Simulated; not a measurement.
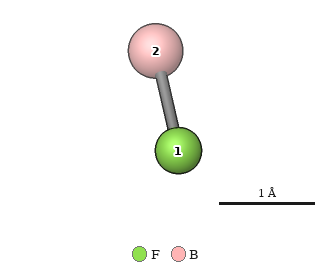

Fig. 1: The starting structure (ball-and-stick view, seen at an oblique angle; atoms are numbered from 1 in the order of the input). Bond lengths as drawn: B–F 1.23 Å.

Geometry relaxation of BF (charge +1)

- system: BF, charge +1, multiplicity 2
- method: B3LYP/def2-SVP, UKS

Figures and captions count atoms from 1; the log counts them from 0 in places.

### The input
```yaml
crystal:
  periodic: [false, false, false]
  atoms:
    - {symbol: F, position_ang: [0.329710, 1.140520, 0.307700]}
    - {symbol: B, position_ang: [0.000000, -0.000000, 0.000000]}
basis:
  gaussian: {orbitals: def2-SVP}
total_charge: 1
magnetization: {spin_polarized: true, initial_magnetization: 1}
hamiltonian: {xc: {name: B3LYP}}
relax: {}
```

Hardware: 1 thread of Intel Xeon @ 2.50GHz (Skylake/Cascade Lake), 32 GiB of memory available, shared host.

Launch command:
```bash
dft run in.yaml --threads 1 --pin off --max-ram 3480MiB --events-out events.jsonl --progress --plain --runs-dir runs
```

### What the program printed
```
The last accepted step is kept in runs//last_step.txt (removed where the run ends without a failure and the disk answers)
Functional definition: B3LYP
  name "B3LYP"
  parameter a0 = 0.2
  parameter ax = 0.72
  parameter ac = 0.81
  exchange = (1 - a0 - ax)*slater_x + ax*b88_x + a0*exact_x
  correlation = (1 - ac)*vwn_rpa_c + ac*lyp_c
301 factors; integrals over basis functions are off by at most 4.3e-4 eV
mean field evaluation 1: about -3365.6065 eV, gradient 6.3e1 eV
mean field evaluation 2: about -3249.7071 eV, gradient 1.8e2 eV
mean field evaluation 4: about -3378.6742 eV, gradient 1.9e0 eV
mean field evaluation 8: about -3378.6897 eV, gradient 4.5e-2 eV
mean field evaluation 16: about -3378.6897 eV, gradient 2.9e-6 eV
mean field -3378.68967532 eV, -124.1645554101 hartree, gradient 2.9e-6 eV, S^2 0.752205; 0 other end points of the search recorded, 0 dependent functions left out
the calculation of the forces begins
reference -3378.68982179 eV, -124.1645607926 hartree; 7, 6 occupied and 21, 22 virtual orbitals, 301 factors
relax step   1: F+E_penalty+E_count = -3378.68967532 eV  Δ(F+E_penalty+E_count) = +0.000e0 eV  max|allowed force component| = 6.528e-1 eV/Å  Δτ_max = 0.0000 Å  (27 SCF iters, accepted)
these checks for a lower state are left out or cut short: starts, cluster_reference, orbital_swaps, neighbouring_geometries, increment
301 factors; integrals over basis functions are off by at most 4.1e-4 eV
mean field -3378.69290809 eV, -124.1646742119 hartree, gradient 8.1e-6 eV, S^2 0.752182; 0 other end points of the search recorded, 0 dependent functions left out
the calculation of the forces begins
reference -3378.69305459 eV, -124.1646795960 hartree; 7, 6 occupied and 21, 22 virtual orbitals, 301 factors
relax step   2: F+E_penalty+E_count = -3378.69290809 eV  Δ(F+E_penalty+E_count) = -3.233e-3 eV  max|allowed force component| = 1.791e-1 eV/Å  Δτ_max = 0.0036 Å  (30 SCF iters, accepted)
these checks for a lower state are left out or cut short: starts, cluster_reference, orbital_swaps, neighbouring_geometries, increment
301 factors; integrals over basis functions are off by at most 4.0e-4 eV
mean field -3378.69316199 eV, -124.1646835425 hartree, gradient 2.7e-5 eV, S^2 0.752173; 0 other end points of the search recorded, 0 dependent functions left out
the calculation of the forces begins
reference -3378.69330851 eV, -124.1646889271 hartree; 7, 6 occupied and 21, 22 virtual orbitals, 301 factors
relax step   3: F+E_penalty+E_count = -3378.69316199 eV  Δ(F+E_penalty+E_count) = -2.539e-4 eV  max|allowed force component| = 4.463e-3 eV/Å  Δτ_max = 0.0013 Å  (24 SCF iters, accepted)
301 factors; integrals over basis functions are off by at most 4.0e-4 eV
mean field evaluation 32: about -3378.6930 eV, gradient 2.7e-2 eV
```

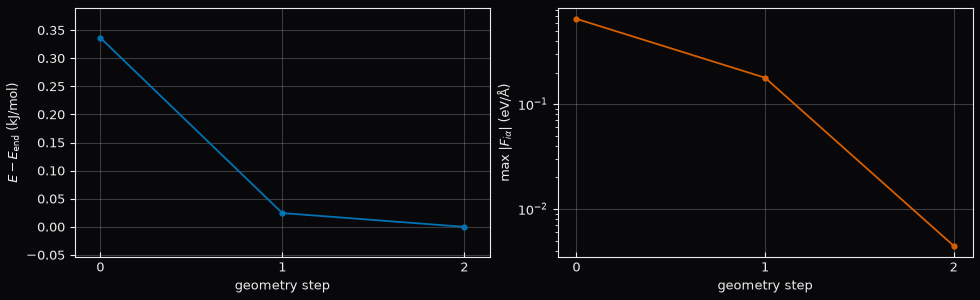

Fig. 2: Progress of the relaxation, step by step (the first geometry is step 0 here and step 1 in the log). The largest moves after the best rigid fit, 0.005 Å, are those of F1 and B2. Largest moves by element: F 0.005 Å, B 0.005 Å. Among the contacts that change: F1–B2 1.226 → 1.217 Å. Over 2 geometry steps the energy falls by 0.34 kJ/mol. Largest force component: 0.65 eV/Å at the start, 0.0045 eV/Å at the end. (Atoms are counted from 1 in the order of the input.)

```
mean field -3378.69316199 eV, -124.1646835425 hartree, gradient 2.7e-5 eV, S^2 0.752173; 1 other end points of the search recorded, 0 dependent functions left out
the calculation of the forces begins
reference -3378.69330851 eV, -124.1646889271 hartree; 7, 6 occupied and 21, 22 virtual orbitals, 301 factors
Total energy: -3378.69330851 eV, -124.1646889271 hartree
Atom 0 at     0.328381     1.135922     0.306459 Å, force     0.001290     0.004463     0.001204 eV/Å
Atom 1 at     0.001329     0.004598     0.001241 Å, force    -0.001290    -0.004463    -0.001204 eV/Å
Dipole moment:    -0.192301    -0.665201    -0.179464 e Å
```

### Trajectory as extended XYZ (Å, eV, eV/Å), 3 frames, from step=1 to step=3
```
2
Properties=species:S:1:pos:R:3:forces:R:3 step=1 energy=-3378.68968
F     0.3297    1.1405    0.3077   -0.1887  -0.6528  -0.1761
B     0.0000    0.0000    0.0000    0.1887   0.6528   0.1761
2
Properties=species:S:1:pos:R:3:forces:R:3 step=2 energy=-3378.69291
F     0.3287    1.1372    0.3068   -0.0518  -0.1791  -0.0483
B     0.0010    0.0033    0.0009    0.0518   0.1791   0.0483
2
Properties=species:S:1:pos:R:3:forces:R:3 step=3 energy=-3378.69316
F     0.3284    1.1359    0.3065    0.0013   0.0045   0.0012
B     0.0013    0.0046    0.0012   -0.0013  -0.0045  -0.0012
```

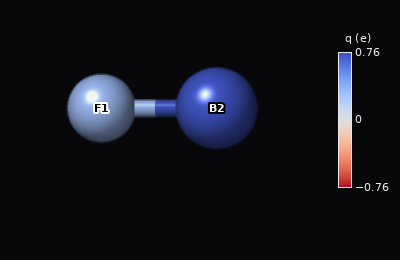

Fig. 3: Mulliken charges, as the colour of each atom (ball-and-stick view, seen on its broad side; atoms are numbered from 1 in the order of the input). By element: F +0.28 and B +0.72 e.

### Summary

```csv
quantity,value
outcome,converged
total energy,−124.164689 hartree
basis functions,28
largest force,0.005 eV/Å
⟨S²⟩,0.752
SCF solution under orbital rotations,stable
wall time,2.4 s
peak memory,0.1 GiB
```
